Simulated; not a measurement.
# BaS: phonon dispersion

BaS in the hexagonal space group P6₃/mmc, a = 4.376 Å and c = 7.684 Å. Frequencies computed with PBEsol by density-functional perturbation theory on 3 × 3 × 2 wavevectors (a plane-wave cutoff of 420 eV and 6 × 6 × 4 k-points), at the computed lattice constants. The density of states is smoothed a little.

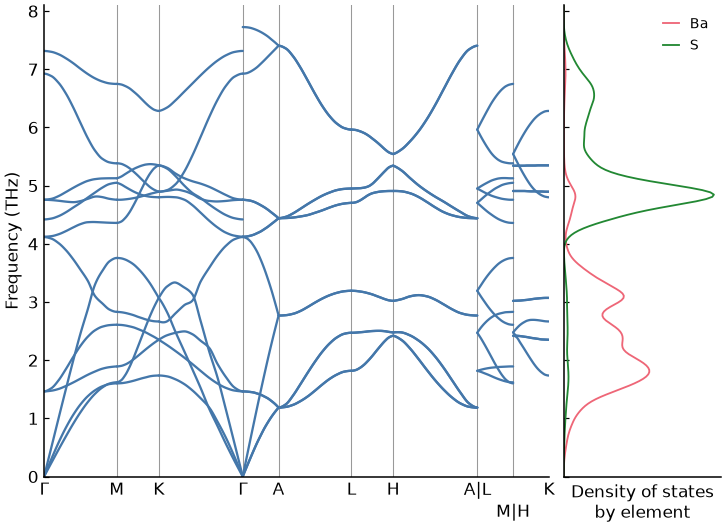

## Exercises

1. Which of the acoustic branches coincide along a line from Γ?
2. How many atoms does the primitive cell hold, judging by the number of branches?
3. What do the slopes of the acoustic branches at Γ tell?
4. What is the highest frequency on the path, in THz and in meV?

## Answers

1. Along Γ–A, for example, the two lowest branches coincide: they are the transverse acoustic pair, which reaches 1.18 THz at A.
2. Four: there are 12 branches, three for each atom.
3. Next to Γ, towards M, the slopes of the three acoustic branches are 1.8, 2.3 and 3.8 km/s; these are the speeds of sound in that direction.
4. 7.73 THz, which is 32.0 meV.

In the lowest 30 % of the frequency range Ba has 93 % of the density of states, in the highest quarter S has 95 %. Close to Γ the long-range electric field of the longitudinal optical vibrations matters: towards A the highest mode starts at 7.73 THz, while without that field no zone-centre mode would lie above 6.92 THz. The splitting depends on the direction from which Γ is reached, so some branches jump there.

This is a hypothetical crystal: its structure was drawn up for calculations, not measured.

Cost of the run (DFPT phonons, PBEsol, BaS, 4 atoms, k-mesh 6×6×4, cutoff 420 eV, q-mesh 3×3×2): 97 s of wall time on 4 threads of Arm Neoverse V2, shared host.
